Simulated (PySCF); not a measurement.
```xyz
11

Si   -2.0670    0.0008   -0.1805
N    -0.2987   -0.0361   -0.1390
N     0.4092   -1.1434   -0.0072
C     1.6680   -0.7656    0.0451
C     1.6844    0.6401   -0.0612
Cl    3.0195    1.6815   -0.0569
N     0.4373    1.0614   -0.1737
H    -2.5208    0.3241    1.1709
H    -2.3890    1.0479   -1.1417
H    -2.4147   -1.3525   -0.5915
H     2.4773   -1.4556    0.1496
```

Geometry: GFN2-xTB.

These are results of PBE0/pcSseg-1, SCF density, gas phase, non-relativistic (PySCF 2.14.0), not measurements.

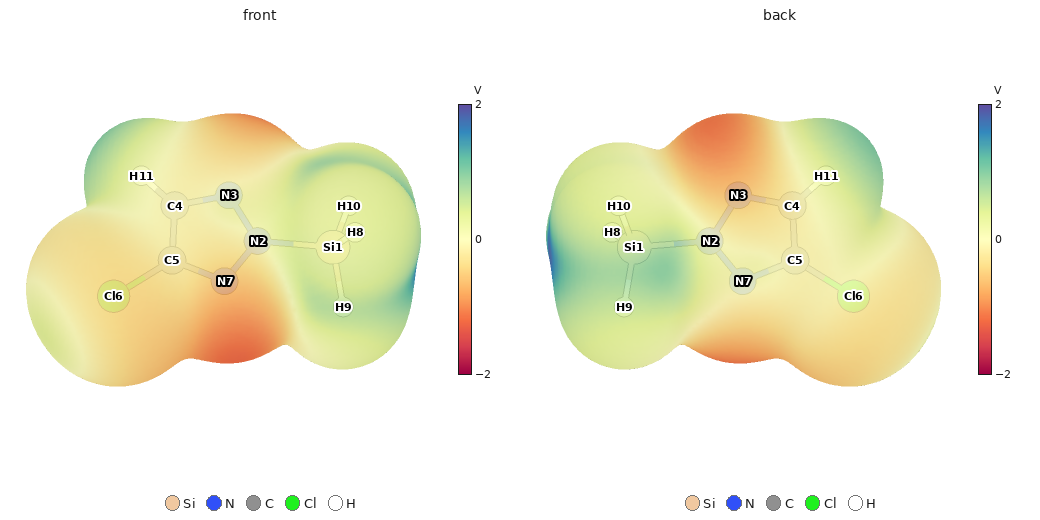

C$_{2}$H$_{4}$ClN$_{3}$Si (SMILES [SiH3]n1ncc(Cl)n1). The molecular electrostatic potential painted on the density surface at 0.001 e/bohr³, seen from the front and from behind; the colour scale runs from red (negative) to blue (positive).

Which sites attract a positive test charge, and which a negative one?

Answer. A positive charge is drawn to the negative regions and a negative charge to the positive ones. The most negative region (about −1.2 V) lies over N7, the most positive (about +1.7 V) over Si1. Cl6 shows a σ-hole: about +0.4 V at the tip opposite its bond, against about −0.4 V on its flanks. N7 is a likely acceptor of a hydrogen bond.

The PBE0/pcSseg-1 NMR shielding run behind this (11 atoms in its input) took 16 s on one thread of Intel Xeon 6975P-C, with a peak memory of 0.71 GiB. The host was shared with other jobs.
